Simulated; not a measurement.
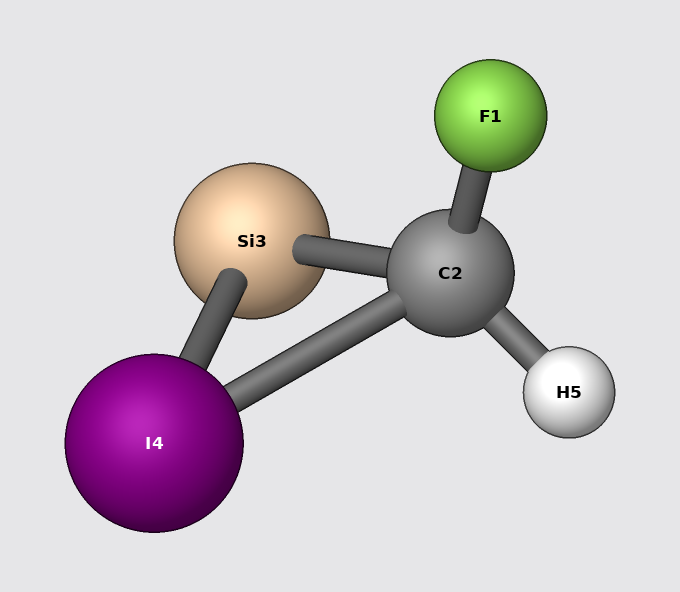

The questions are on Mulliken charges. Charge +1, singlet. The computed structure is the end point of a PBE0-D4/def2-TZVP optimisation. No frequency run is at hand to confirm it as a minimum. Method: RKS PBE0-D4/def2-TZVP, core potentials on I.

Q: Which atom carries the highest charge (most positive or least negative)?

A: Si3 (0.48 e).

Q: And the lowest?

A: F1 (−0.07 e).

List the Mulliken charges.

```
atom  value (e)
  F1      −0.07
  C2       0.08
 Si3       0.48
  I4       0.30
  H5       0.21
```

Mulliken values depend strongly on the basis set and can even reverse the polarity of a bond.

Cost: the PBE0-D4/def2-TZVP run behind this (5 atoms in its input) needed 35 s (wall time) on 2 threads of Arm Neoverse V2. The host was shared, so the time is rough. The program was a development build.
